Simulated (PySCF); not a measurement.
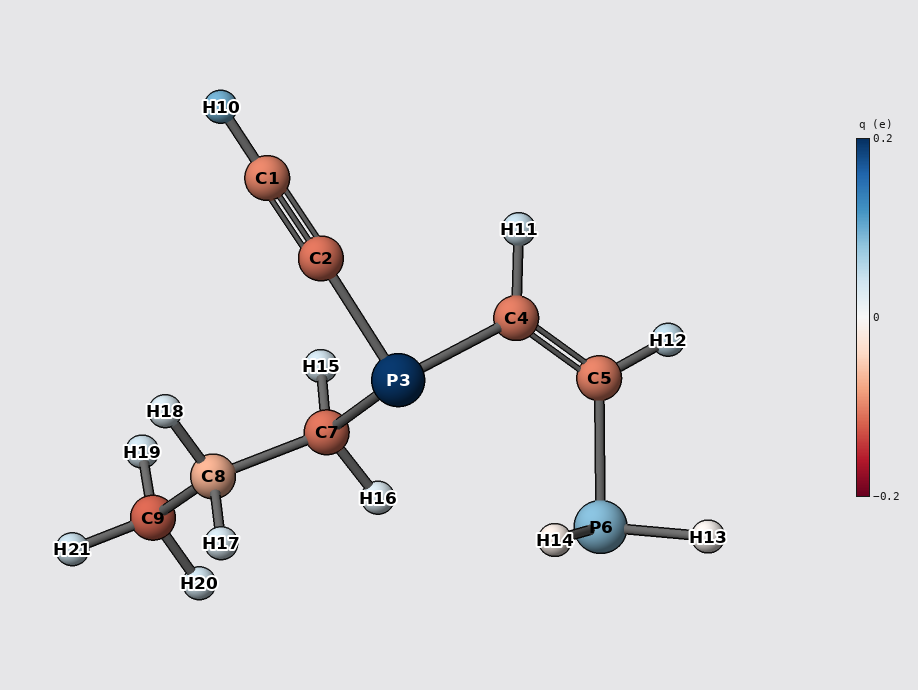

Atoms are coloured by their Hirshfeld charges. The computed structure is the end point of a GFN2-xTB optimisation. No frequency run is at hand to confirm it as a minimum. Method: PBE0/pcSseg-1, gas phase (PySCF 2.14.0).

Give the Hirshfeld charges atom by atom.

```csv
atom,value (e)
C1,−0.10
C2,−0.11
P3,0.19
C4,−0.10
C5,−0.10
P6,0.09
C7,−0.11
C8,−0.07
C9,−0.12
H10,0.09
H11,0.04
H12,0.05
H13,−0.01
H14,−0.01
H15,0.04
H16,0.03
H17,0.03
H18,0.03
H19,0.04
H20,0.04
H21,0.04
```

The geometry is semi-empirical. Around P such bond lengths and angles can be off by a tenth of an ångström or more and by several degrees, and values that hang on the shape move with them.

The PBE0/pcSseg-1 NMR shielding run behind this (21 atoms in its input) took 47 s of wall time on one thread of Arm Neoverse V1, with a peak memory of 1 GiB. The host was shared, so the time is rough.
